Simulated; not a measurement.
Run report: GeSi16, geometry relaxation (part 2 of 2)

GeSi16 (defect cell, 17 atoms in the cell); DFT PBEsol, scalar-relativistic, plane waves, PAW, PAW set soft_1, no spin polarisation; cutoff 420 eV, 2×2×2 k-mesh, Gaussian smearing of 0.02 eV. It belongs to a series of runs on one base structure; here: end point A relaxed.

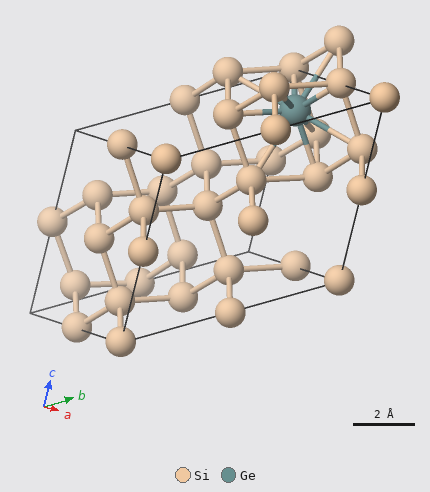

Fig. 1: The geometry at step 4 of the log (ball-and-stick view of the cell of the calculation, seen slightly off an axis; bonded neighbours outside the cell are drawn too).

```
SCF converged after 6 iterations
Free energy (F): -14193.310516 eV
Harris-Foulkes:  -14193.310516 eV  (|F-HF|=8.20e-9)
Internal energy: -14193.310217 eV  (E = F + TS)
E sigma→0 (E₀):  -14193.310367 eV
Entropy (-TS):   -0.000299 eV (-0.018 meV/atom)
Fermi energy:    7.436055 eV
--- Per-component energies (eV) ---
  E_band       = -55.138931
  E_kinetic    = 757.352664
  E_local      = -3495.383205  (includes V_loc(G=0)·N_el)
  E_nonlocal   = 584.126070
  E_hartree    = 1623.773826
  E_xc         = -972.925006
  E_vxc        = -839.111212  (∫ρ·V_xc dr)
  E_paw        = -9932.342990  (= ΣΔE_a)
  E_vpaw       = -309.675510  (= ΣTr[D̂ρ^β])
  E_aug_tail   = 0.000613  (compensation charges beyond the density's cutoff)
  E_ewald      = -2759.335099
  E_core_change = 1.422909  (= ΣΔE_core)
  E_smearing   = -0.000299  (= −TS)
  E_closure    = -0.000000  (closes the sum)
  Σ components = -14193.310516   (vs F -14193.310516, Δ=0.00e0)
--- Forces (eV/Å), atoms counted from 1 ---
  atom   1  Si    -0.00826245     0.00301197     0.00215251
  atom   2  Si     0.01655752     0.00007327     0.00293268
  atom   3  Si    -0.00519218    -0.01408169     0.01657543
  atom   4  Si    -0.00184023     0.00620601     0.00246035
  atom   5  Si    -0.00695573     0.01210176    -0.01532163
  atom   6  Si     0.00083729    -0.00236055     0.00625605
  atom   7  Si    -0.00254183    -0.01742272    -0.02028430
  atom   8  Si     0.00168104    -0.00012572    -0.00044623
  atom   9  Si    -0.00908109    -0.00405679    -0.00793827
  atom  10  Si     0.00563310     0.00153147    -0.00214694
  atom  11  Si     0.00539270     0.00190659    -0.00528335
  atom  12  Si    -0.00101198    -0.00071136    -0.00902186
  atom  13  Si     0.00389664    -0.00054548    -0.00013100
  atom  14  Si     0.00157457    -0.00472967     0.00440917
  atom  15  Si    -0.00160408     0.01637958     0.01908534
  atom  16  Si    -0.01484600    -0.00333297     0.00393167
  atom  17  Ge     0.01575958     0.00615559     0.00277049
  max |Σ_I F_I| component: 3.13e-6 eV/Å
--- Relaxed structure (6 steps of the walk, 6 accepted, 0 SCFs on fresh bases) ---
  F+E_penalty+E_count = -14193.31051640 eV   max|allowed force component| = 2.028e-2 eV/Å
  atoms:
    - { symbol: Si, position: [-0.011379148406074839, 0.0020973666431350615, 0.0031509856370973096] }
    - { symbol: Si, position: [0.12168073492502628, 0.1279984014519251, 0.12884845136558226] }
    - { symbol: Si, position: [0.0004064367674971399, -0.001841690934289533, 0.5014033614584306] }
    - { symbol: Si, position: [0.11968379978906235, 0.13059418062881506, 0.6206900050245069] }
    - { symbol: Si, position: [0.000215711606917246, 0.5005744789810874, -0.0007394841018986964] }
    - { symbol: Si, position: [0.11948765213726803, 0.6199705023296658, 0.13145404287402956] }
    - { symbol: Si, position: [0.00017400190794986115, 0.5015778677767178, 0.5022700155008271] }
    - { symbol: Si, position: [0.12409971457417551, 0.6256319500284984, 0.6266949999075793] }
    - { symbol: Si, position: [0.506362072661444, 0.00251131106355279, 0.0025181491449297044] }
    - { symbol: Si, position: [0.6251102389482188, 0.12492139234012595, 0.1248648140259942] }
    - { symbol: Si, position: [0.5023017451908334, 0.00774062836393502, 0.4884924241653144] }
    - { symbol: Si, position: [0.629582679709568, 0.13075183564440274, 0.6204287596489477] }
    - { symbol: Si, position: [0.501598694296518, 0.4885058411411628, 0.008110441138067748] }
    - { symbol: Si, position: [0.6291716784389081, 0.6201776352915827, 0.13116555078967596] }
    - { symbol: Si, position: [0.4965205818307615, 0.5015541912572032, 0.5021603822014997] }
    - { symbol: Si, position: [0.6276650144337084, 0.6222591227185348, 0.6228143279434085] }
    - { symbol: Ge, position: [0.3751954911882187, 0.8747846852739456, 0.874632973276009] }
```

Trajectory as extended XYZ (Å, eV, eV/Å), 6 frames, from step=1 to step=6:
```
17
Lattice="0.0000 5.4300 5.4300 5.4300 0.0000 5.4300 5.4300 5.4300 0.0000" Properties=species:S:1:pos:R:3:forces:R:3 step=1 energy=-14192.93014
Si    0.0000    0.0000    0.0000    0.9138  -1.1357  -1.0667
Si    1.3575    1.3575    1.3575    1.0409  -0.0197  -0.0137
Si    2.7150    2.7150    0.0000   -0.0215   0.0991  -0.0846
Si    4.0725    4.0725    1.3575   -0.0622  -0.6656   0.0563
Si    2.7150    0.0000    2.7150   -0.0535  -0.0900   0.1049
Si    4.0725    1.3575    4.0725   -0.0396   0.0309  -0.7791
Si    5.4300    2.7150    2.7150    0.0732   0.0400   0.0146
Si    6.7875    4.0725    4.0725   -0.0043  -0.0019   0.0012
Si    0.0000    2.7150    2.7150    1.0962   1.2191   1.2995
Si    1.3575    4.0725    4.0725    0.1651   0.0598  -0.0218
Si    2.7150    5.4300    2.7150   -0.5488  -0.4941   0.4697
Si    4.0725    6.7875    4.0725   -0.0774  -0.0721   0.7194
Si    2.7150    2.7150    5.4300   -0.7883   0.6361  -0.6686
Si    4.0725    4.0725    6.7875   -0.0562   0.8425  -0.0467
Si    5.4300    5.4300    5.4300    0.0904  -0.0164  -0.0425
Si    6.7875    6.7875    6.7875   -0.5415  -0.0252   0.0241
Ge    9.6044    6.8246    6.7749   -1.1864  -0.4066   0.0341
17
Lattice="0.0000 5.4300 5.4300 5.4300 0.0000 5.4300 5.4300 5.4300 0.0000" Properties=species:S:1:pos:R:3:forces:R:3 step=2 energy=-14193.25642
Si    0.0241   -0.0346   -0.0324    0.3726  -0.4019  -0.4039
Si    1.3948    1.3563    1.3574    0.3090   0.0014  -0.0008
Si    2.7085    2.7262   -0.0096   -0.0074  -0.0143   0.0068
Si    4.0705    4.0395    1.3587    0.0070  -0.2034  -0.0040
Si    2.7044   -0.0120    2.7281    0.0020   0.0046  -0.0088
Si    4.0706    1.3579    4.0361    0.0034   0.0000  -0.2281
Si    5.4389    2.7191    2.7167   -0.0246  -0.0001   0.0135
Si    6.7816    4.0703    4.0737    0.0013   0.0007  -0.0002
Si    0.0273    2.7488    2.7519    0.4358   0.4648   0.4700
Si    1.3800    4.0810    4.0688   -0.0334  -0.0133   0.0061
Si    2.6971    5.4124    2.7317   -0.1580  -0.1765   0.1795
Si    4.0699    6.7857    4.1078    0.0074   0.0048   0.2150
Si    2.6890    2.7367    5.4066   -0.2363   0.2553  -0.2583
Si    4.0699    4.1099    6.7865    0.0041   0.2455   0.0002
Si    5.4408    5.4275    5.4257   -0.0295  -0.0136  -0.0027
Si    6.7629    6.7870    6.7880   -0.1830   0.0039  -0.0034
Ge    9.5740    6.8131    6.7792   -0.4702  -0.1578   0.0191
17
Lattice="0.0000 5.4300 5.4300 5.4300 0.0000 5.4300 5.4300 5.4300 0.0000" Properties=species:S:1:pos:R:3:forces:R:3 step=3 energy=-14193.30684
Si    0.0433   -0.0530   -0.0526   -0.0164   0.0318   0.0159
Si    1.4094    1.3567    1.3584   -0.0152   0.0020   0.0046
Si    2.7055    2.7263   -0.0106    0.0137  -0.0071   0.0047
Si    4.0735    4.0250    1.3546    0.0112   0.0081  -0.0148
Si    2.7020   -0.0139    2.7294    0.0174   0.0097  -0.0092
Si    4.0715    1.3550    4.0218    0.0064  -0.0115   0.0121
Si    5.4367    2.7198    2.7193   -0.0148   0.0001   0.0025
Si    6.7795    4.0695    4.0739    0.0006  -0.0002   0.0001
Si    0.0480    2.7707    2.7726   -0.0113  -0.0076  -0.0186
Si    1.3859    4.0830    4.0682    0.0030   0.0007   0.0009
Si    2.6893    5.4012    2.7437    0.0515   0.0180  -0.0104
Si    4.0738    6.7903    4.1223    0.0149   0.0180  -0.0102
Si    2.6785    2.7525    5.3909    0.0636  -0.0111   0.0140
Si    4.0717    4.1243    6.7898    0.0097  -0.0133   0.0149
Si    5.4383    5.4246    5.4243   -0.0162  -0.0001  -0.0009
Si    6.7482    6.7885    6.7861   -0.0004   0.0036  -0.0044
Ge    9.5491    6.8041    6.7828   -0.1176  -0.0407  -0.0014
17
Lattice="0.0000 5.4300 5.4300 5.4300 0.0000 5.4300 5.4300 5.4300 0.0000" Properties=species:S:1:pos:R:3:forces:R:3 step=4 energy=-14193.31001
Si    0.0416   -0.0420   -0.0466   -0.0069  -0.0101  -0.0079
Si    1.4072    1.3595    1.3574   -0.0072  -0.0006  -0.0024
Si    2.7106    2.7257   -0.0094    0.0066   0.0109  -0.0120
Si    4.0781    4.0254    1.3550    0.0007  -0.0024   0.0011
Si    2.7097   -0.0077    2.7240    0.0075  -0.0091   0.0114
Si    4.0777    1.3577    4.0212   -0.0008   0.0038  -0.0031
Si    5.4422    2.7235    2.7206   -0.0006   0.0123   0.0141
Si    6.7892    4.0734    4.0721   -0.0015   0.0003  -0.0001
Si    0.0421    2.7624    2.7600   -0.0061   0.0083   0.0137
Si    1.3672    4.0756    4.0716   -0.0031  -0.0007   0.0013
Si    2.6881    5.3899    2.7578    0.0074  -0.0073   0.0094
Si    4.0786    6.7915    4.1219   -0.0006  -0.0026   0.0042
Si    2.6877    2.7602    5.3850    0.0065   0.0052  -0.0061
Si    4.0780    4.1244    6.7888   -0.0020   0.0025  -0.0054
Si    5.4427    5.4250    5.4223   -0.0007  -0.0115  -0.0132
Si    6.7511    6.7894    6.7865    0.0068   0.0023  -0.0022
Ge    9.5126    6.7907    6.7869   -0.0060  -0.0015  -0.0028
17
Lattice="0.0000 5.4300 5.4300 5.4300 0.0000 5.4300 5.4300 5.4300 0.0000" Properties=species:S:1:pos:R:3:forces:R:3 step=5 energy=-14193.31028
Si    0.0369   -0.0425   -0.0471   -0.0119  -0.0063  -0.0084
Si    1.4029    1.3601    1.3563    0.0016  -0.0008   0.0014
Si    2.7120    2.7257   -0.0089    0.0096  -0.0012  -0.0005
Si    4.0788    4.0235    1.3575   -0.0022   0.0025  -0.0006
Si    2.7126   -0.0051    2.7215    0.0087   0.0002   0.0002
Si    4.0791    1.3606    4.0194   -0.0020  -0.0020   0.0015
Si    5.4468    2.7262    2.7230   -0.0122   0.0012   0.0020
Si    6.7954    4.0755    4.0713    0.0008   0.0001  -0.0001
Si    0.0367    2.7617    2.7604   -0.0132   0.0058   0.0080
Si    1.3619    4.0739    4.0723   -0.0034  -0.0003  -0.0012
Si    2.6883    5.3862    2.7619    0.0183  -0.0079   0.0111
Si    4.0786    6.7890    4.1244   -0.0017   0.0006  -0.0039
Si    2.6891    2.7623    5.3824    0.0172   0.0100  -0.0112
Si    4.0790    4.1256    6.7858   -0.0016  -0.0020   0.0023
Si    5.4468    5.4236    5.4207   -0.0127  -0.0009  -0.0023
Si    6.7536    6.7897    6.7870   -0.0036  -0.0013   0.0004
Ge    9.5059    6.7886    6.7872    0.0082   0.0024   0.0012
17
Lattice="0.0000 5.4300 5.4300 5.4300 0.0000 5.4300 5.4300 5.4300 0.0000" Properties=species:S:1:pos:R:3:forces:R:3 step=6 energy=-14193.31052
Si    0.0285   -0.0447   -0.0504   -0.0083   0.0030   0.0022
Si    1.3947    1.3604    1.3558    0.0166   0.0001   0.0029
Si    2.7126    2.7248   -0.0078   -0.0052  -0.0141   0.0166
Si    4.0795    4.0202    1.3590   -0.0018   0.0062   0.0025
Si    2.7141   -0.0028    2.7193   -0.0070   0.0121  -0.0153
Si    4.0802    1.3626    4.0153    0.0008  -0.0024   0.0063
Si    5.4509    2.7283    2.7245   -0.0025  -0.0174  -0.0203
Si    6.8001    4.0768    4.0710    0.0017  -0.0001  -0.0004
Si    0.0273    2.7632    2.7632   -0.0091  -0.0041  -0.0079
Si    1.3563    4.0724    4.0727    0.0056   0.0015  -0.0021
Si    2.6945    5.3800    2.7695    0.0054   0.0019  -0.0053
Si    4.0789    6.7876    4.1286   -0.0010  -0.0007  -0.0090
Si    2.6966    2.7677    5.3763    0.0039  -0.0005  -0.0001
Si    4.0798    4.1286    6.7840    0.0016  -0.0047   0.0044
Si    5.4502    5.4228    5.4195   -0.0016   0.0164   0.0191
Si    6.7607    6.7901    6.7871   -0.0148  -0.0033   0.0039
Ge    9.4993    6.7866    6.7874    0.0158   0.0062   0.0028
```

The run was set up as follows.

Input file:
```yaml
crystal:
  lattice:
    - [0.0, 5.43, 5.43]
    - [5.43, 0.0, 5.43]
    - [5.43, 5.43, 0.0]
  atoms:
    - { symbol: Si, position: [0.0, 0.0, 0.0] }
    - { symbol: Si, position: [0.125, 0.125, 0.125] }
    - { symbol: Si, position: [0.0, 0.0, 0.5] }
    - { symbol: Si, position: [0.125, 0.125, 0.625] }
    - { symbol: Si, position: [0.0, 0.5, 0.0] }
    - { symbol: Si, position: [0.125, 0.625, 0.125] }
    - { symbol: Si, position: [0.0, 0.5, 0.5] }
    - { symbol: Si, position: [0.125, 0.625, 0.625] }
    - { symbol: Si, position: [0.5, 0.0, 0.0] }
    - { symbol: Si, position: [0.625, 0.125, 0.125] }
    - { symbol: Si, position: [0.5, 0.0, 0.5] }
    - { symbol: Si, position: [0.625, 0.125, 0.625] }
    - { symbol: Si, position: [0.5, 0.5, 0.0] }
    - { symbol: Si, position: [0.625, 0.625, 0.125] }
    - { symbol: Si, position: [0.5, 0.5, 0.5] }
    - { symbol: Si, position: [0.625, 0.625, 0.625] }
    - { symbol: Ge, position: [0.3678771, 0.8798097, 0.8889602] }
basis:
  ecutwfc: 420.0
kpoints:
  mp_grid: { grid: [2, 2, 2] }
hamiltonian:
  xc: pbesol
  pseudopotentials: { kind: paw, paw: { folder: soft_1 } }
scf:
  occupations: { method: gaussian, width: 0.02 }
  lower_state_search: "off"
relax:
  f_tol: 0.03
  max_steps: 60
  adjacent_minimum: "off"
```

Launched with:
```bash
dft run input.yaml --threads 1 --pin off --max-ram 3072MiB --backend cpu --events-out ev --progress --plain --runs-dir out
```

Key numbers:

| quantity | value |
| --- | --- |
| outcome | converged |
| electrons treated | 78 |
| free energy | −14193.3105 eV |
| Fermi energy | 7.436 eV |
| final volume | 320.21 Å³ |
| largest force (length of the vector) at the end | 0.027 eV/Å |
| hardware | 1 thread of Arm Neoverse V2, 24 GiB of memory available, shared host |
| wall time | 28 s |
| peak memory | 0.54 GiB |

Notes:

The program warns: the PAW datasets were made with another functional. The k-point mesh may be coarse for a cell of this size, so the results may not be converged.
